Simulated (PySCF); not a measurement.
**C$_{6}$H$_{10}$ (SMILES C#CCCCC): density, localisation and related maps**

Input file:

```
{"job": {"xc": "PBE0", "basis": "pcSseg-1", "kind": "nmr", "pop": true}, "charge": 0, "multiplicity": 1}
C     -3.088685     0.373512     0.395364
C     -2.171646     0.172262    -0.370370
C     -1.056086    -0.080402    -1.275069
C      0.244955    -0.460261    -0.561262
C      0.798978     0.638301     0.334219
C      2.079440     0.237124     1.048318
H     -3.905979     0.552829     1.068680
H     -1.344958    -0.882771    -1.974794
H     -0.890224     0.818687    -1.894795
H      0.073324    -1.372812     0.035153
H      0.992993    -0.727421    -1.327407
H      0.978046     1.543181    -0.273806
H      0.029758     0.920119     1.073275
H      1.917773    -0.642325     1.692431
H      2.458454     1.049777     1.686281
H      2.876257    -0.022366     0.332369
```

Launched as:

```sh
OMP_NUM_THREADS=1 python ens_run.py task.json out
```

Geometry: PBE0-D3(BJ)/def2-SVP.

Theory: PBE0/pcSseg-1, SCF density, gas phase, non-relativistic (PySCF 2.14.0).

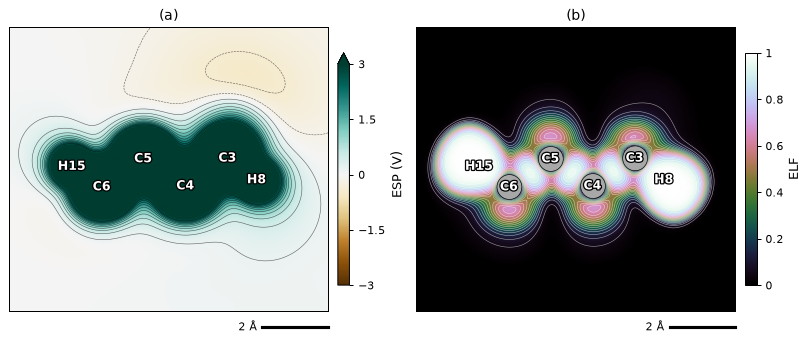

Figure 1. (a) electrostatic potential; (b) electron localisation function on the plane of atoms C5, C6 and H15. Grey discs cover the atomic cores in the ELF map.

Read the bonding off the picture.

The section cuts through C and H sites. C–H (1.10 Å): the ELF climbs to about 1 towards the hydrogen, as it does in any bond to H; a covalent bond by its length. In this plane, outside the dense part of the molecule, the potential is most negative (−0.5 V) near C2, which lies off the plane.

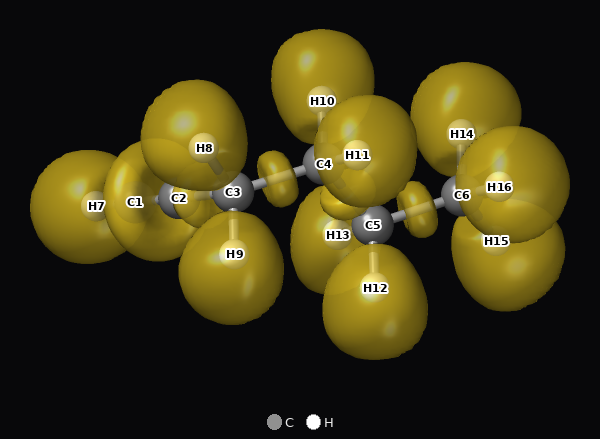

Figure 2. Isosurface of the ELF at 0.8 (yellow), seen from one side. Core shells and regions of very low density are left out.

What do the ELF domains correspond to?

The ELF exceeds this value in five regions between bonded C–C atoms (shared pairs) and ten regions around hydrogen nuclei. Along the contacts the grid gives the following. C–C (1.21 Å): the ELF peaks at about 0.85 between the atoms (a multiple bond). C–H (1.07 Å): the ELF climbs to about 1 towards the hydrogen (an ordinary covalent bond to hydrogen).

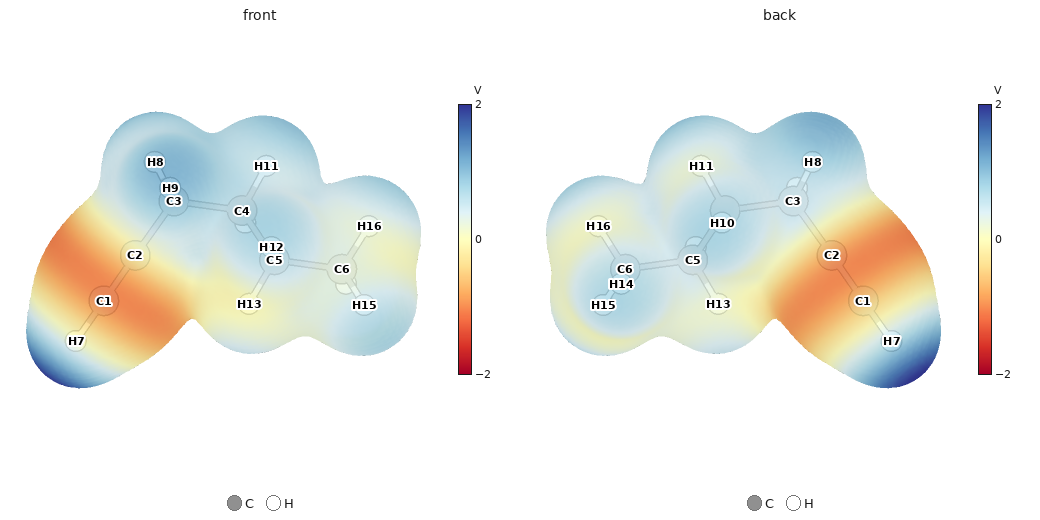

Figure 3. The molecular electrostatic potential painted on the density surface at 0.004 e/bohr³, seen from the front and from behind; the colour scale runs from red (negative) to blue (positive).

Which sites attract a positive test charge, and which a negative one?

A positive charge is drawn to the negative regions and a negative charge to the positive ones. The most negative region (about −1.0 V) lies over C1 and C2, the most positive (about +1.9 V) over H7.

How polar is the molecule by this calculation?

Its dipole moment is 0.72 D.

Cost: the PBE0/pcSseg-1 NMR shielding run behind this (16 atoms in its input) took 17 s (wall time) on one thread of Arm Neoverse V2, with a peak memory of 0.87 GiB. The host was shared with other jobs.
